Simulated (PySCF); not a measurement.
**NMR shielding calculation of C$_{7}$H$_{12}$**

- system: C$_{7}$H$_{12}$ (4-ethylcyclopentene)
- method: GIAO PBE0/pcSseg-1 NMR shielding, non-relativistic, gas phase (PySCF 2.14.0)

The geometry comes from this level: GFN2-xTB. Figures and captions count atoms from 1; the log counts them from 0 in places.

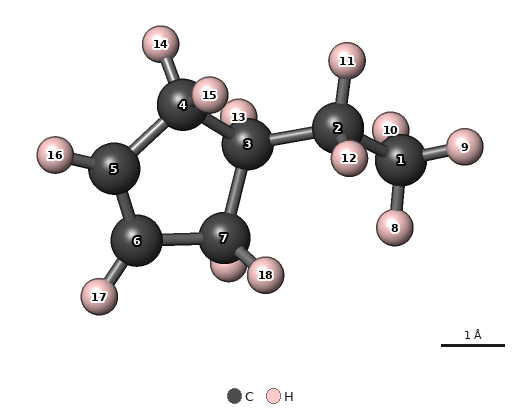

Fig. 1: The input geometry (ball-and-stick view, seen at a tilt; atoms are numbered from 1 in the order of the input). Bond lengths as drawn: C–C 1.32 to 1.54 Å and C–H 1.08 to 1.09 Å.

## Input
```
{"job": {"kind": "nmr", "xc": "PBE0", "basis": "pcSseg-1"}, "charge": 0, "multiplicity": 1}
C      2.431192    -0.364793     0.349067
C      1.327178     0.609233    -0.045890
C      0.014618    -0.105144    -0.356062
C     -1.076772     0.846567    -0.887514
C     -2.335505     0.344000    -0.248482
C     -2.089328    -0.540857     0.700823
C     -0.621314    -0.790829     0.870486
H      2.157294    -0.915782     1.245414
H      3.359826     0.166866     0.543881
H      2.607938    -1.080981    -0.450801
H      1.643350     1.169755    -0.929511
H      1.165782     1.328130     0.761282
H      0.210012    -0.867275    -1.116789
H     -1.133961     0.839881    -1.977067
H     -0.885977     1.877980    -0.574906
H     -3.302517     0.712133    -0.545894
H     -2.818733    -1.030831     1.323140
H     -0.274677    -0.333381     1.802431
H     -0.388212    -1.855423     0.917197
```

The first line tells a small driver script what to run in PySCF; the rest is the geometry in Å.

Hardware: 1 CPU thread, shared host.

Launched with:
```bash
OMP_NUM_THREADS=1 python <driver script> task.json out
```

## Output
```
coarse grid: 15048 points
cycle   1  E = -273.4815990075  dE =  8.066e-01  |g| = 4.346e-01  |ddm| = 3.760e+00
cycle   2  E = -273.4723611266  dE =  9.238e-03  |g| = 4.881e-01  |ddm| = 8.629e-01
cycle   3  E = -273.5350323919  dE = -6.267e-02  |g| = 3.529e-02  |ddm| = 4.787e-01
cycle   4  E = -273.5352256643  dE = -1.933e-04  |g| = 1.902e-02  |ddm| = 5.179e-02
cycle   5  E = -273.5353077970  dE = -8.213e-05  |g| = 4.914e-03  |ddm| = 2.022e-02
cycle   6  E = -273.5353130651  dE = -5.268e-06  |g| = 1.454e-03  |ddm| = 4.773e-03
final grid: 142920 points
cycle   7  E = -273.5796205771  dE = -5.133e-05  |g| = 9.318e-03  |ddm| = 3.720e-02
cycle   8  E = -273.5796098035  dE =  1.077e-05  |g| = 1.145e-02  |ddm| = 1.874e-02
cycle   9  E = -273.5796433908  dE = -3.359e-05  |g| = 1.197e-03  |ddm| = 1.064e-02
cycle  10  E = -273.5796437175  dE = -3.267e-07  |g| = 3.798e-04  |ddm| = 1.263e-03
cycle  11  E = -273.5796437522  dE = -3.467e-08  |g| = 9.075e-05  |ddm| = 4.015e-04
cycle  12  E = -273.5796437540  dE = -1.837e-09  |g| = 2.885e-05  |ddm| = 1.059e-04
cycle  13  E = -273.5796437542  dE = -1.967e-10  |g| = 2.081e-06  |ddm| = 2.462e-05
```

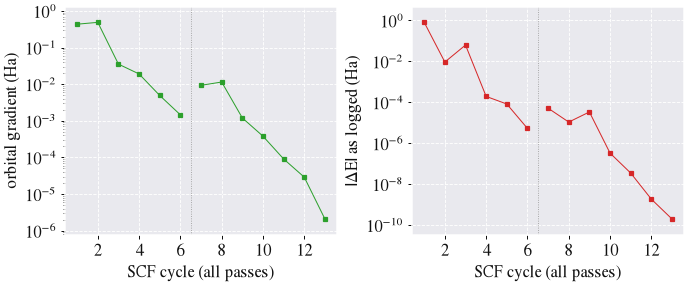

Fig. 2: Convergence of the self-consistent field: orbital gradient and size of the energy change against the SCF cycle. The dotted line marks the change from a coarse to the final integration grid. The first 6 cycles use a coarse grid, the final grid takes over at cycle 7, and the field converges after 13 cycles in all.

```
converged SCF energy = -273.5796437542

GIAO shielding tensors (ppm)
atom      isotropic    diamagn.    paramagn.     s11        s22        s33       span
  0 C      170.499     246.295     -75.796    158.015    166.637    186.844     28.829
  1 C      152.389     246.739     -94.349    139.765    149.400    168.003     28.237
  2 C      143.511     247.542    -104.031    120.452    145.585    164.497     44.045
  3 C      142.198     246.813    -104.615    114.451    144.592    167.552     53.101
  4 C       49.317     255.589    -206.273    -58.481     65.692    140.739    199.220
  5 C       49.454     255.072    -205.618    -58.641     66.622    140.381    199.023
  6 C      143.739     247.585    -103.847    121.558    145.061    164.596     43.038
  7 H       30.698      30.178       0.520     25.866     30.511     35.716      9.850
  8 H       30.514      27.862       2.652     25.832     27.592     38.118     12.286
  9 H       30.869      29.737       1.132     26.863     28.730     37.013     10.150
 10 H       29.945      31.373      -1.428     24.440     29.887     35.508     11.068
 11 H       30.580      31.904      -1.324     26.652     30.299     34.791      8.139
 12 H       29.622      33.515      -3.893     26.429     28.444     33.993      7.564
 13 H       29.081      30.713      -1.632     24.887     27.427     34.928     10.040
 14 H       29.577      30.981      -1.404     25.291     29.301     34.139      8.848
 15 H       25.862      30.380      -4.518     24.495     25.431     27.659      3.164
 16 H       25.832      30.468      -4.636     24.403     25.544     27.550      3.147
 17 H       29.702      31.592      -1.891     25.302     29.750     34.053      8.751
 18 H       29.066      31.405      -2.339     24.575     28.122     34.503      9.928
```

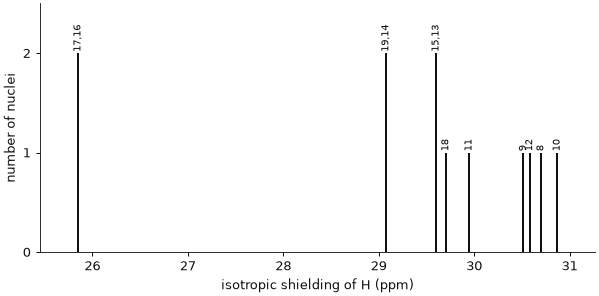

Fig. 3: Isotropic shieldings of the hydrogen nuclei in this fixed geometry, labelled by atom number; shielding grows to the right, so chemical shift grows to the left. The least shielded is H17 (25.8 ppm), the most shielded H10 (30.9 ppm).

## Key numbers

- outcome: converged
- total energy: −273.579644 hartree
- HOMO: −6.87 eV
- LUMO: 0.74 eV
- dipole moment: 0.25 D
- isotropic shielding, C: 49.3 to 170.5 ppm
- isotropic shielding, H: 25.8 to 30.9 ppm
- wall time: 26 s
- peak memory: 0.82 GiB

Hardware: one thread of Arm Neoverse V1. The machine was shared with other jobs.
